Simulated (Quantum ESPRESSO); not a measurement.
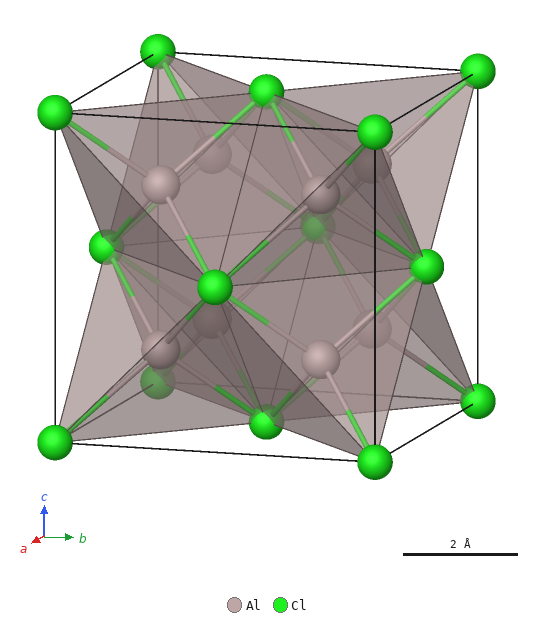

The structure (polyhedral view of the cell 4 times as large as that of the calculation, set on its symmetry axes, seen slightly off an axis; polyhedra are completed across the faces of the cell). An atom can appear more than once, as a periodic image.

## Al$_{2}$Cl: relaxation of cell and atoms (part 1 of 2)

- system: Al$_{2}$Cl (Fm-3m, 3 atoms in the cell)
- method: Kohn-Sham DFT of a periodic cell, PBE with D3, GBRV 1.5 LDA, no spin polarisation (Quantum ESPRESSO 7.5)

The structure was made by swapping elements on the sites of another compound; it need not be a known phase.

Input:
```
&CONTROL
  calculation = 'vc-relax'
  prefix = 'pwscf'
  outdir = './tmp'
  pseudo_dir = './pseudo'
  tprnfor = .true.
  tstress = .true.
  disk_io = 'low'
  nstep = 40
  forc_conv_thr = 0.0004
  etot_conv_thr = 1d-05
/
&SYSTEM
  ibrav = 0
  nat = 3
  ntyp = 2
  ecutwfc = 45
  ecutrho = 360
  nbnd = 12
  input_dft = 'pbe'
  occupations = 'smearing'
  smearing = 'mv'
  degauss = 0.00367493
  vdw_corr = 'grimme-d3'
  dftd3_version = 3
/
&ELECTRONS
  conv_thr = 6d-10
  electron_maxstep = 120
  mixing_beta = 0.5
/
&IONS
  ion_dynamics = 'bfgs'
/
&CELL
  cell_dynamics = 'bfgs'
  press = 0
  press_conv_thr = 0.3
/
ATOMIC_SPECIES
Al    26.9815 al_lda_v1.uspp.F.UPF
Cl    35.4500 cl_lda_v1.4.uspp.F.UPF
CELL_PARAMETERS angstrom
   0.0000000000    2.9626210600    2.9626210600
   2.9626210600    0.0000000000    2.9626210600
   2.9626210600    2.9626210600    0.0000000000
ATOMIC_POSITIONS crystal
Al     0.2500000000    0.2500000000    0.2500000000
Al     0.7500000000    0.7500000000    0.7500000000
Cl     0.0000000000    0.0000000000    0.0000000000
K_POINTS automatic
8 8 8 0 0 0
```

Run on 1 thread of AMD EPYC (Zen 5), 16 GiB of memory available, shared host.

Launch command:
```bash
OMP_NUM_THREADS=1 pw.x -in pw.in > pw.out
```

The program's output:
```
This program is part of the open-source Quantum ESPRESSO suite
     for quantum simulation of materials; please cite
         "P. Giannozzi et al., J. Phys.:Condens. Matter 21 395502 (2009);
         "P. Giannozzi et al., J. Phys.:Condens. Matter 29 465901 (2017);
         "P. Giannozzi et al., J. Chem. Phys. 152 154105 (2020);
          URL
     in publications or presentations arising from this work. More details at

     IMPORTANT: XC functional enforced from input :
     Exchange-correlation= PBE
                           (   1   4   3   4   0   0   0)
     Any further DFT definition will be discarded
     Please, verify this is what you really want

     Message from routine setup:
     using ibrav=0 with symmetry is DISCOURAGED, use correct ibrav instead

     G-vector sticks info
     --------------------
     sticks:   dense  smooth     PW     G-vecs:    dense   smooth      PW
     Sum        1555     769    241                40533    14331    2421

     Using Slab Decomposition

     bravais-lattice index     =            0
     lattice parameter (alat)  =       7.9175  a.u.
     unit-cell volume          =     350.9578 (a.u.)^3
     number of atoms/cell      =            3
     number of atomic types    =            2
     number of electrons       =        13.00
     number of Kohn-Sham states=           12
     kinetic-energy cutoff     =      45.0000  Ry
     charge density cutoff     =     360.0000  Ry
     scf convergence threshold =      6.0E-10
     mixing beta               =       0.5000
     number of iterations used =            8  plain     mixing
     energy convergence thresh.=      1.0E-05
     force convergence thresh. =      4.0E-04
     press convergence thresh. =      3.0E-01
     Exchange-correlation= PBE
                           (   1   4   3   4   0   0   0)
     nstep                     =           40

     celldm(1)=   7.917535  celldm(2)=   0.000000  celldm(3)=   0.000000
     celldm(4)=   0.000000  celldm(5)=   0.000000  celldm(6)=   0.000000

     crystal axes: (cart. coord. in units of alat)
               a(1) = (   0.000000   0.707107   0.707107 )
               a(2) = (   0.707107   0.000000   0.707107 )
               a(3) = (   0.707107   0.707107   0.000000 )

     reciprocal axes: (cart. coord. in units 2 pi/alat)
               b(1) = ( -0.707107  0.707107  0.707107 )
               b(2) = (  0.707107 -0.707107  0.707107 )
               b(3) = (  0.707107  0.707107 -0.707107 )

     PseudoPot. # 1 for Al read from file:
     al_lda_v1.uspp.F.UPF
     Pseudo is Ultrasoft + core correction, Zval =  3.0
     Generated by new atomic code, or converted to UPF format
     Using radial grid of  893 points,  3 beta functions with:
                l(1) =   0
                l(2) =   1
                l(3) =   2
     Q(r) pseudized with  8 coefficients,  rinner =    0.900   0.900   0.900
                                                       0.900   0.900

     PseudoPot. # 2 for Cl read from file:
     cl_lda_v1.4.uspp.F.UPF
     Pseudo is Ultrasoft + core correction, Zval =  7.0
     Generated by new atomic code, or converted to UPF format
     Using radial grid of  909 points,  6 beta functions with:
                l(1) =   0
                l(2) =   0
                l(3) =   1
                l(4) =   1
                l(5) =   2
                l(6) =   2
     Q(r) pseudized with  8 coefficients,  rinner =    1.300   1.300   1.300
                                                       1.300   1.300

     atomic species   valence    mass     pseudopotential
     Al                3.00    26.98150     Al( 1.00)
     Cl                7.00    35.45000     Cl( 1.00)

     48 Sym. Ops., with inversion, found

   Cartesian axes

     site n.     atom                  positions (alat units)
         1        Al     tau(   1) = (   0.3535534   0.3535534   0.3535534  )
         2        Al     tau(   2) = (   1.0606602   1.0606602   1.0606602  )
         3        Cl     tau(   3) = (   0.0000000   0.0000000   0.0000000  )

     --------------------------------------------
     DFT-D3 Dispersion Correction (3-body terms):
     --------------------------------------------
       Reference C6 values for interpolation:

         atom   Coordination number   C6
         Al         0.000          1081.08
         Al         0.965           875.51
         Al         1.931           513.50
         Al         2.915           307.19
         Cl         0.000           184.69
         Cl         0.997           180.80

       Values used:

         atom   Coordination number  R0_AB[au]  C6      C8
         Al         6.927            3.789    307.19  29441.29
         Al         6.927            3.789    307.19  29441.29
         Cl         6.758            2.933    180.80   7543.49

         Molecular C6 ( Ry / a.u.^6 ) =      2323.48

     number of k points=    29  Marzari-Vanderbilt smearing, width (Ry)=  0.0037
                       cart. coord. in units 2pi/alat
        k(    1) = (   0.0000000   0.0000000   0.0000000), wk =   0.0039062
        k(    2) = (   0.0883883   0.0883883  -0.0883883), wk =   0.0312500
        k(    3) = (   0.1767767   0.1767767  -0.1767767), wk =   0.0312500
        k(    4) = (   0.2651650   0.2651650  -0.2651650), wk =   0.0312500
        k(    5) = (  -0.3535534  -0.3535534   0.3535534), wk =   0.0156250
        k(    6) = (   0.1767767   0.0000000   0.0000000), wk =   0.0234375
        k(    7) = (   0.2651650   0.0883883  -0.0883883), wk =   0.0937500
        k(    8) = (   0.3535534   0.1767767  -0.1767767), wk =   0.0937500
        k(    9) = (  -0.2651650  -0.4419417   0.4419417), wk =   0.0937500
        k(   10) = (  -0.1767767  -0.3535534   0.3535534), wk =   0.0937500
        k(   11) = (  -0.0883883  -0.2651650   0.2651650), wk =   0.0937500
        k(   12) = (   0.0000000  -0.1767767   0.1767767), wk =   0.0468750
        k(   13) = (   0.3535534   0.0000000   0.0000000), wk =   0.0234375
        k(   14) = (   0.4419417   0.0883883  -0.0883883), wk =   0.0937500
        k(   15) = (  -0.1767767  -0.5303301   0.5303301), wk =   0.0937500
        k(   16) = (  -0.0883883  -0.4419417   0.4419417), wk =   0.0937500
        k(   17) = (   0.0000000  -0.3535534   0.3535534), wk =   0.0468750
        k(   18) = (   0.5303301  -0.0000000   0.0000000), wk =   0.0234375
        k(   19) = (  -0.0883883  -0.6187184   0.6187184), wk =   0.0937500
        k(   20) = (   0.0000000  -0.5303301   0.5303301), wk =   0.0468750
        k(   21) = (  -0.7071068   0.0000000   0.0000000), wk =   0.0117188
        k(   22) = (   0.3535534   0.1767767   0.0000000), wk =   0.0937500
        k(   23) = (  -0.2651650  -0.4419417   0.6187184), wk =   0.1875000
        k(   24) = (  -0.1767767  -0.3535534   0.5303301), wk =   0.0937500
        k(   25) = (  -0.1767767  -0.5303301   0.7071068), wk =   0.0937500
        k(   26) = (  -0.0883883  -0.4419417   0.6187184), wk =   0.1875000
        k(   27) = (   0.0000000  -0.3535534   0.5303301), wk =   0.0937500
        k(   28) = (  -0.7071068   0.1767767  -0.0000000), wk =   0.0468750
        k(   29) = (  -0.7071068   0.3535534   0.0000000), wk =   0.0234375

     Dense  grid:    40533 G-vectors     FFT dimensions: (  48,  48,  48)

     Smooth grid:    14331 G-vectors     FFT dimensions: (  36,  36,  36)

     Initial potential from superposition of free atoms

     starting charge      12.9956, renormalised to      13.0000

     negative rho (up, down):  1.364E-02 0.000E+00
     Starting wfcs are   12 randomized atomic wfcs

     Self-consistent Calculation

     iteration #  1     ecut=    45.00 Ry     beta= 0.50
     Davidson diagonalization with overlap
     ethr =  1.00E-02,  avg # of iterations =  4.5

     Threshold (ethr) on eigenvalues was too large:
     Diagonalizing with lowered threshold

     Davidson diagonalization with overlap
     ethr =  4.12E-05,  avg # of iterations =  7.2

     negative rho (up, down):  1.369E-02 0.000E+00

     total energy              =     -46.66350103 Ry
     estimated scf accuracy    <       0.00626378 Ry

     iteration #  2     ecut=    45.00 Ry     beta= 0.50
     Davidson diagonalization with overlap
     ethr =  4.82E-05,  avg # of iterations =  2.0

     negative rho (up, down):  1.360E-02 0.000E+00

     total energy              =     -46.66429790 Ry
     estimated scf accuracy    <       0.00105766 Ry

     iteration #  3     ecut=    45.00 Ry     beta= 0.50
     Davidson diagonalization with overlap
     ethr =  8.14E-06,  avg # of iterations =  2.3

     negative rho (up, down):  1.356E-02 0.000E+00

     total energy              =     -46.66443482 Ry
     estimated scf accuracy    <       0.00017814 Ry

     iteration #  4     ecut=    45.00 Ry     beta= 0.50
     Davidson diagonalization with overlap
     ethr =  1.37E-06,  avg # of iterations =  3.6

     negative rho (up, down):  1.357E-02 0.000E+00

     total energy              =     -46.66446089 Ry
     estimated scf accuracy    <       0.00000485 Ry

     iteration #  5     ecut=    45.00 Ry     beta= 0.50
     Davidson diagonalization with overlap
     ethr =  3.73E-08,  avg # of iterations =  3.6

     negative rho (up, down):  1.356E-02 0.000E+00

     total energy              =     -46.66446432 Ry
     estimated scf accuracy    <       0.00000041 Ry

     iteration #  6     ecut=    45.00 Ry     beta= 0.50
     Davidson diagonalization with overlap
     ethr =  3.15E-09,  avg # of iterations =  2.1

     negative rho (up, down):  1.356E-02 0.000E+00

     total energy              =     -46.66446444 Ry
     estimated scf accuracy    <       0.00000002 Ry

     iteration #  7     ecut=    45.00 Ry     beta= 0.50
     Davidson diagonalization with overlap
     ethr =  1.83E-10,  avg # of iterations =  2.6

     negative rho (up, down):  1.356E-02 0.000E+00

     End of self-consistent calculation

          k = 0.0000 0.0000 0.0000 (  1807 PWs)   bands (ev):

   -10.6290   1.4639   1.4639   1.4639   2.3959   8.0201   8.0201   8.0201
    10.7213  12.4926  12.4926  13.7913

          k = 0.0884 0.0884-0.0884 (  1802 PWs)   bands (ev):

   -10.5768   0.5719   1.4046   1.4046   3.2793   7.5364   8.2080   8.2080
    11.6114  11.7159  11.7159  13.5401

          k = 0.1768 0.1768-0.1768 (  1799 PWs)   bands (ev):

   -10.4452  -0.4759   1.2718   1.2718   4.0686   7.3594   8.5118   8.5118
    11.3251  11.3251  12.0119  14.5289

          k = 0.2652 0.2652-0.2652 (  1802 PWs)   bands (ev):

   -10.3050  -1.2079   1.1513   1.1513   4.1701   8.1015   8.5127   8.5127
    11.6610  12.0370  12.0370  14.8961

          k =-0.3536-0.3536 0.3536 (  1802 PWs)   bands (ev):

   -10.2440  -1.4723   1.1044   1.1044   4.1141   8.4440   8.4440   8.6475
    11.5834  12.9794  12.9794  13.9948

          k = 0.1768 0.0000 0.0000 (  1804 PWs)   bands (ev):

   -10.5594   0.5045   1.2893   1.2893   3.5723   7.2097   8.3756   8.3756
    10.6171  11.9583  12.7434  14.2546

          k = 0.2652 0.0884-0.0884 (  1800 PWs)   bands (ev):

   -10.4543  -0.2623   1.1208   1.1238   4.4064   6.8130   8.5837   8.7444
    10.0254  12.5168  12.9369  14.5156

          k = 0.3536 0.1768-0.1768 (  1786 PWs)   bands (ev):

   -10.3159  -0.9740   0.8700   1.0082   4.7601   7.3366   8.2337   8.8783
    10.7503  12.7486  12.8437  15.2342

          k =-0.2652-0.4419 0.4419 (  1787 PWs)   bands (ev):

   -10.2268  -1.3404   0.6573   0.9980   4.7345   7.9365   8.3410   8.8034
    11.5361  12.6307  13.0098  14.3506

          k =-0.1768-0.3536 0.3536 (  1787 PWs)   bands (ev):

   -10.2471  -1.2538   0.5971   1.0952   4.7623   7.9202   8.2348   8.8200
    11.5282  12.2478  12.6433  14.9256

          k =-0.0884-0.2652 0.2652 (  1795 PWs)   bands (ev):

   -10.3625  -0.7523   0.7369   1.2539   4.7111   7.2029   8.3322   8.8725
    10.4385  12.1455  13.0293  15.3611

          k = 0.0000-0.1768 0.1768 (  1797 PWs)   bands (ev):

   -10.4979  -0.0271   1.0672   1.3874   4.0478   7.1100   8.4488   8.4835
    10.6570  11.7772  12.5821  14.9021

          k = 0.3536 0.0000 0.0000 (  1812 PWs)   bands (ev):

   -10.3848  -0.4922   0.9176   0.9176   5.0365   6.1277   8.8369   9.2861
     9.2861  13.4930  14.3016  15.6055

          k = 0.4419 0.0884-0.0884 (  1780 PWs)   bands (ev):

   -10.2731  -0.9025   0.5927   0.7756   5.4938   6.1514   8.1539   9.6799
    10.2236  13.8179  14.7646  15.4468

          k =-0.1768-0.5303 0.5303 (  1782 PWs)   bands (ev):

   -10.1838  -1.1029   0.0921   0.7639   5.5254   7.2589   7.7291   9.7256
    10.6279  13.1898  14.3705  14.8157

          k =-0.0884-0.4419 0.4419 (  1787 PWs)   bands (ev):

   -10.1741  -1.0181  -0.2353   0.8859   5.6573   7.5327   8.0085   9.7153
    10.5231  11.4080  14.6555  15.3641

          k = 0.0000-0.3536 0.3536 (  1796 PWs)   bands (ev):

   -10.2501  -0.8930   0.0147   1.0860   5.5933   7.1673   7.9036   9.8620
     9.9304  11.9464  14.5269  14.5709

          k = 0.5303-0.0000 0.0000 (  1764 PWs)   bands (ev):

   -10.1997  -1.1300   0.5969   0.5969   5.4155   5.6085   8.5814  10.4541
    10.4541  14.7315  15.2789  15.3448

          k =-0.0884-0.6187 0.6187 (  1773 PWs)   bands (ev):

   -10.1389  -1.2158   0.2269   0.5555   5.4284   5.9709   8.6118  10.7034
    10.7531  13.7041  14.3712  15.5105

          k = 0.0000-0.5303 0.5303 (  1780 PWs)   bands (ev):

   -10.1284  -0.9733  -0.3853   0.6678   5.6287   7.1017   8.2747   9.9258
    10.5529  12.0886  15.0091  16.0708

          k =-0.7071 0.0000 0.0000 (  1772 PWs)   bands (ev):

   -10.1196  -1.3496   0.4753   0.4753   5.1719   5.4961   9.0598  11.2017
    11.2017  14.2964  14.2964  14.4097

          k = 0.3536 0.1768 0.0000 (  1797 PWs)   bands (ev):

   -10.3453  -0.6815   0.6088   1.0650   5.2096   6.5501   8.2196   9.3531
     9.9040  12.8476  14.0957  15.0069

          k =-0.2652-0.4419 0.6187 (  1786 PWs)   bands (ev):

   -10.2308  -1.0237   0.2030   0.9022   5.5841   7.1724   7.7361   9.5171
    10.5920  12.5075  14.0816  15.1715

          k =-0.1768-0.3536 0.5303 (  1800 PWs)   bands (ev):

   -10.1816  -1.1573   0.0582   0.8221   5.5748   7.4196   8.1184   9.3781
    10.7074  12.2515  14.1435  14.6596

          k =-0.1768-0.5303 0.7071 (  1791 PWs)   bands (ev):

   -10.1861  -1.0556   0.2247   0.5968   6.0373   6.0963   7.9038  10.1832
    10.5935  13.1675  15.3362  15.3624

          k =-0.0884-0.4419 0.6187 (  1788 PWs)   bands (ev):

   -10.1365  -0.9460  -0.2955   0.5231   6.1496   7.2067   7.6532   9.3916
    11.0177  12.3334  14.6572  16.1412

          k = 0.0000-0.3536 0.5303 (  1795 PWs)   bands (ev):

   -10.1556  -0.8210  -0.4551   0.6711   6.3265   7.3031   7.5135   9.4672
    11.0709  11.3210  15.2431  16.3501

          k =-0.7071 0.1768-0.0000 (  1778 PWs)   bands (ev):

   -10.1182  -1.1592   0.0812   0.3805   5.8485   6.0933   8.5691   9.8608
    11.3915  13.1335  14.3491  15.3133

          k =-0.7071 0.3536 0.0000 (  1768 PWs)   bands (ev):

   -10.1167  -0.6262  -0.6262   0.2929   7.2419   7.2805   7.2805   8.2512
    11.9962  11.9962  14.4065  15.8694

     the Fermi energy is     8.1776 ev

!    total energy              =     -46.66446445 Ry
     estimated scf accuracy    <          2.9E-10 Ry
     smearing contrib. (-TS)   =      -0.00001714 Ry
     internal energy E=F+TS    =     -46.66444731 Ry
```

Time and hardware: the PBE+D3 cell relaxation behind this (3 atoms in its input) took 89 s (wall time) on one thread of AMD EPYC 9R45 (Zen 5). The machine was shared, so the time is rough.
